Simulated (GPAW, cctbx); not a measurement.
# FeBi3: deformation density and structure factors from DFT

Question: by how much does bonding change the X-ray structure factors of FeBi3, how firmly does DFT give the change, and what does a routine refinement make of it?

The start was made by putting kin elements into a known structure type; the compound need not exist, or be stable, in this form. All numbers below are calculated.

## Step 1: Find the equilibrium geometry

The density hangs on the geometry, so cell and atoms are relaxed first, with the symmetry held. The cutoff is set higher than for the density because stress converges slowly with plane waves.

Settings: GPAW 26.7.0, PBE, 570 eV, 4×4×4 k-points, Fermi–Dirac width 0.1 eV, spin-polarised, BFGS to 0.03 eV/Å.

```text
cell
1.0
     4.682000000    0.000000000    0.000000000
     0.000000000    4.682000000    0.000000000
     0.000000000    0.000000000    4.682000000
Bi Fe
3 1
Direct
0.000000000 0.500000000 0.500000000
0.500000000 0.000000000 0.500000000
0.500000000 0.500000000 0.000000000
0.000000000 0.000000000 0.000000000
```

```console
$ OMP_NUM_THREADS=1 mpirun -n 4 gpaw python run.py > gpaw.log
```

```text
BFGS:    0      -20.614347        0.666110
BFGS:    1      -20.632502        0.598795
BFGS:    2      -20.710782        0.020787
cell  4.7935 4.7935 4.7935  90.00 90.00 90.00
volume 110.145 A^3, largest force 0.000 eV/A, largest stress 0.12 GPa
```

After 2 steps the volume has changed by +7.3 % and the energy by -0.096 eV; the largest stress left is 0.12 GPa. It took 51 s on 4 cores of Intel(R) Xeon(R) Platinum 8488C (Sapphire Rapids) (shared host), peak memory 1 GiB.

Relaxed structure: Pm-3m (no. 221), a = 4.7935 Å, b = 4.7935 Å, c = 4.7935 Å, α = 90.00°, β = 90.00°, γ = 90.00°.

```csv
atom,mult.,x,y,z
Bi1,3,0,1/2,1/2
Fe1,1,0,0,0
```

## Step 2: Density and charge transfer

X-rays see the whole electron density, so the PAW density is rebuilt with its core regions. Subtracting spherical free atoms from the same code cancels the cores and leaves the deformation density Δρ, the part due to bonding.

Settings: PBE, 450 eV, 5×5×5 k-points, Fermi–Dirac width 0.1 eV, spin-polarised; primitive cell of 4 atoms.

```console
$ OMP_NUM_THREADS=1 mpirun -n 4 gpaw python run.py > gpaw.log
```

```text
|iter:   1|       0s |  -23.341854 | -0.24 |       |  +3.0044|
|iter:   2|       1s |  -20.492906 | -1.28 | -0.86 |  +2.8894|
|iter:   3|       2s |  -20.492554 | -3.07 | -1.60 |  +2.8937|
...
|iter:  18|      13s |  -20.621112c| -5.90 | -3.98 |  +2.8632|
|iter:  19|      14s |  -20.621314c| -7.33 | -4.60c|  +2.8626|
|iter:  20|      14s |  -20.621303c| -8.41c| -5.32c|  +2.8626|
```

```text
grid (48, 48, 48)  electrons 275.000  moved by bonding 0.558 e
deformation density beyond 0.5 A of the nuclei: max 0.552, min -0.234 e/A^3
atom        x       y       z   Voronoi charge  moment
Bi1    0.0000  0.5000  0.5000      0.033      -0.03
Bi2    0.5000  0.0000  0.5000      0.033      -0.03
Bi3    0.5000  0.5000  0.0000      0.033      -0.03
Fe4    0.0000  0.0000  0.0000     -0.098       2.87
mean inner potential of superposed free atoms 20.439 V
total magnetic moment 2.863 muB
```

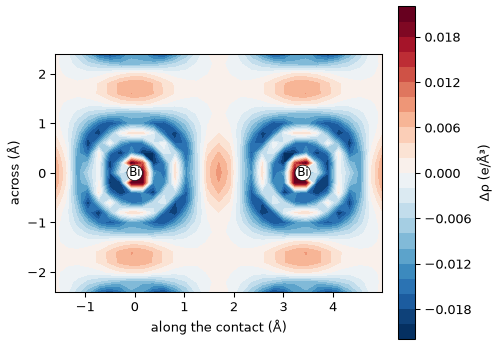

Deformation density in a plane through the shortest contact of the Bi atom at the origin; red gains electrons, blue loses them.

Fe gains most (-0.10 e) and Bi loses most (+0.03 e), which isn't the order of electronegativity: valence and coordination count too, and Voronoi cells cut space at the midplane whatever the atoms' sizes. Along the shortest contact from the Bi atom at the map's origin, Bi–Bi at 3.39 Å, Δρ is +0.01 e/Å³ at the midpoint: little piles up between the atoms, as is usual in a metallic crystal, which this run finds. At the midpoints of other shortest contacts it is +0.01 (Bi–Fe, 3.39 Å) e/Å³. Point values carry grid noise of about 0.01 e/Å³. The cell's moment is 2.86 μB; the largest inside an atomic sphere is 2.87 μB. The run needed 20 iterations, 21 s.

## Step 3: From the density to structure factors

The Fourier components of Δρ, added to those of the free atoms, give the static X-ray structure factors; the Mott–Bethe relation turns them into the Fourier components V of the potential that fast electrons feel.

```text
static structure factors of the conventional cell: F in electrons, V (Mott-Bethe) in volts
   h  k  l      d  |F| table  |F| free   |F| DFT   change   |V| free  |V| DFT  change %
   0  1  0  4.7935    54.584    54.502    54.374   -0.128     2.389    2.511      5.1
   0  1  1  3.3895    52.656    52.625    52.504   -0.121     2.091    2.149      2.8
   1  1  1  2.7675   236.126   235.968   235.951   -0.017    12.441   12.446      0.0
   0  2  0  2.3967   228.262   228.093   228.056   -0.036    11.213   11.222      0.1
   0  2  1  2.1437    48.606    48.691    48.578   -0.113     1.589    1.611      1.4
   1  2  1  1.9569    47.600    47.692    47.615   -0.076     1.483    1.496      0.8
   0  2  2  1.6948   205.259   205.148   205.287    0.139     8.349    8.332     -0.2
   1  2  2  1.5978    45.141    45.208    45.180   -0.028     1.253    1.256      0.2
   0  3  0  1.5978    45.141    45.208    45.064   -0.144     1.253    1.268      1.2
   0  3  1  1.5158    44.450    44.504    44.400   -0.104     1.195    1.205      0.8
   1  3  1  1.4453   192.800   192.714   192.839    0.125     7.153    7.142     -0.2
   2  2  2  1.3838   189.209   189.124   189.202    0.078     6.843    6.837     -0.1
   0  3  2  1.3295    42.630    42.647    42.613   -0.034     1.056    1.058      0.2
   1  3  2  1.2811    42.089    42.096    42.086   -0.009     1.018    1.019      0.1
```

The largest X-ray change is -0.14 e on 030, 0.3 % of |F|. For electrons V goes as (Z − F)/g², so a change of F counts against Z − F, which is small at low angle and wherever the atoms' terms cancel: |V| of 010 moves by +5.1 % (2.39 to 2.51 V) against -0.2 % in |F|. The last three rows still change by up to 0.08 e; the table stops while the angles are still low. The tabulated Hartree–Fock atoms differ from the free DFT atoms by up to 0.17 e, so the choice of reference atom matters too.

## Step 4: Which functional?

The same geometry is run with other functionals, to see whether the bonding signal is larger than the spread between approximations. Free atoms are LDA for LDA and PBE otherwise. Any other changed setting is in the row's label.

| run | ΔF 030 (e) | ΔF 022 (e) | ΔF 010 (e) | q(Fe) (e) | moved (e) | time |
| --- | --- | --- | --- | --- | --- | --- |
| PBE | -0.144 | +0.139 | -0.128 | -0.098 | 0.558 | 21 s |
| LDA | -0.076 | +0.131 | -0.134 | -0.110 | 0.396 | 15 s |
| revPBE | -0.156 | +0.153 | -0.123 | -0.089 | 0.596 | 21 s |

At the base's settings ΔF(030) spans -0.156 to -0.076 e, a spread of 56 % of the PBE value; over the three listed reflections the spread is at most 56 %, so the sign holds and the size hangs on the functional. Times are from shared hosts.

## Step 5: What a spherical-atom refinement makes of it

Routine crystallography fits spherical atoms. To see the bias, intensities are simulated from tabulated atoms plus the DFT change ΔF, so that bonding alone can misfit (5040 reflections of the full sphere, merged to the counts below, to 0.45 Å, 1.5 % proportional noise plus counting noise, assumed isotropic U as listed, Δρ smeared by the mean U) and refined with cctbx over different ranges.

```csv
range,data,R1,GooF,U Bi1 (true 0.0028),U Fe1 (true 0.0043),largest shift (Å),"Δρ max, min (e/Å³)"
all data,166,0.0026,1.12,0.0028,0.0043,0.0000,"0.91, -0.32"
"low resolution, d > 0.84",34,0.0028,1.06,0.0026,0.0039,0.0000,"0.29, -0.22"
"high order, d < 0.75",121,0.0024,1.09,0.0028,0.0044,0.0000,"0.68, -0.34"
"occupancies free, d > 0.7",54,0.0026,1.15,0.0028,0.0047,0.0000,"0.37, -0.33"
```

With all data GooF is 1.12, so at this noise the bonding hardly shows; the top residual peak lies 0.51 Å from Fe and 3.05 Å from Bi. No U is off by more than 3 s.u. at low resolution. Symmetry fixes every coordinate, so the shifts are zero by construction. With Bi1 held at 1 and the scale free, the other occupancies refine to Fe1 1.010(0.004), within three s.u. of full.

## Step 6: Answer

Bonding moves 0.56 e in the primitive cell of FeBi3 and changes the structure factors of the conventional cell in the table above by at most 0.14 e (030, 0.3 %). The shortest bond, Bi–Bi, has Δρ = +0.01 e/Å³ at its midpoint, with no localised bond charge. At the base's settings ΔF(030) spans -0.156 to -0.076 e, a spread of 56 % of the PBE value; over the three listed reflections the spread is at most 56 %, so the sign holds and the size hangs on the functional. With all data GooF is 1.12, so at this noise the bonding hardly shows. Limits: static density, frozen cores, no spin–orbit coupling; a ferromagnetic start is the only order tried, and the real ground state may be antiferromagnetic or insulating.

[Outputs are excerpts: Python notices, other lines and further rows are left out; steps that failed or that the build refused (PBEsol, TPSS) are not shown.]

[Logs are printed without paths, hosts, clocks, repeated set-up lines and the standing remarks that a program may print on its own settings, such as how far it seeks lower states.]
